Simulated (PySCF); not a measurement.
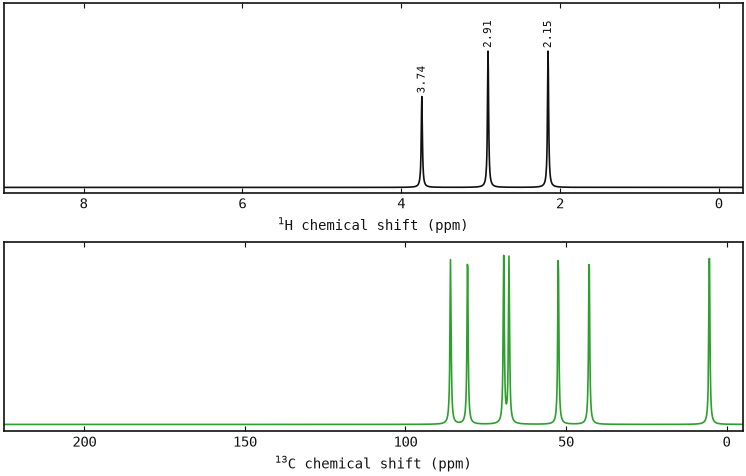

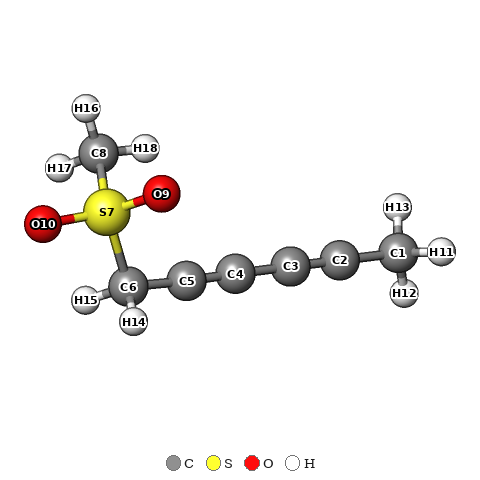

Spectrum and numbered structure of C₇H₈O₂S, SMILES CC#CC#CCS(C)(=O)=O. GIAO shifts, PBE0/pcSseg-1 (IEF-PCM benzene) in PySCF 2.14.0, at a PBE0-D3(BJ)/def2-SVP geometry (no frequency check), against TMS for ¹H and TMS for ¹³C computed at the same level. fully decoupled, line heights follow the number of nuclei, widths are arbitrary (no quadrupolar broadening); values of one conformer, averaged over nuclei that symmetry or rotation about single bonds exchange, these motions taken as fast; other conformers aren't averaged in.

### Which atoms give which ¹H line?

| δ (ppm) | nuclei | atoms |
| --- | --- | --- |
| 3.74 | 2 | H14, H15 |
| 2.91 | 3 | H16, H17, H18 |
| 2.15 | 3 | H11, H12, H13 |

### Which ¹³C nuclei are the least shielded, and which the most?

Least shielded: C2 at 86.0 ppm. Most shielded: C1 at 5.3 ppm.

Cost: the PBE0/pcSseg-1 NMR shielding run behind this (18 atoms in its input) took 42 s of wall time on one thread of Arm Neoverse V1, with a peak memory of 1.2 GiB. The host was shared with other jobs.
